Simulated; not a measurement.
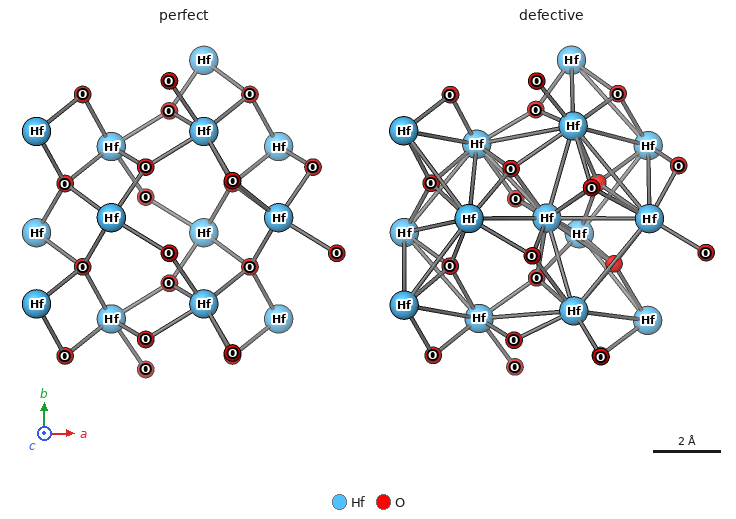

Left: perfect HfO₂. Right: the same region with one point defect, after relaxing the atoms in a supercell of 96 sites. Style: ball-and-stick. Shown: the atoms within 5.4 Å of one point, in a slice 4.2 Å thick across the line of sight, along the c axis.

These are results of DFT, PBEsol, PAW, plane waves, not measurements. Set-up: plane-wave cutoff 420 eV; k-point mesh 1 × 1 × 1; mesh shifted by (0.25, 0.25, 0.25); no spin polarisation. Fermi-Dirac smearing of 0.01 eV. A uniform background neutralises the charged cell. The axes drawn are those of the host's conventional cell.

**What kind of defect was made?**

An extra hafnium atom is put between the host's atoms (an interstitial).

The charge state of the cell is +4.

**How does the lattice respond?**

The Hf atom starts with 5 O at 1.95 to 2.24 Å, 1 Hf at 1.96 Å around its place and ends with 6 O at 1.97 to 2.28 Å. Of the host's atoms, a hafnium atom moves furthest from its site, by 0.54 Å. The Hf atom itself moves 0.35 Å from where it was put.

Limits of the set-up: the cell is charged, on a uniform background, and energies carry no finite-size correction.

The PBEsol relaxation behind this (97 atoms in its input) needed 7.5 s on one NVIDIA GB200 GPU, with 8 threads of Arm Neoverse V2. Launch command: `dft run in.yaml --threads 8 --pin off --max-ram 118750MiB --runs-dir r --events-out ev --progress --plain --backend cuda --devices 0, --max-vram 170GiB`. The machine was shared with other jobs. The program was a development build.
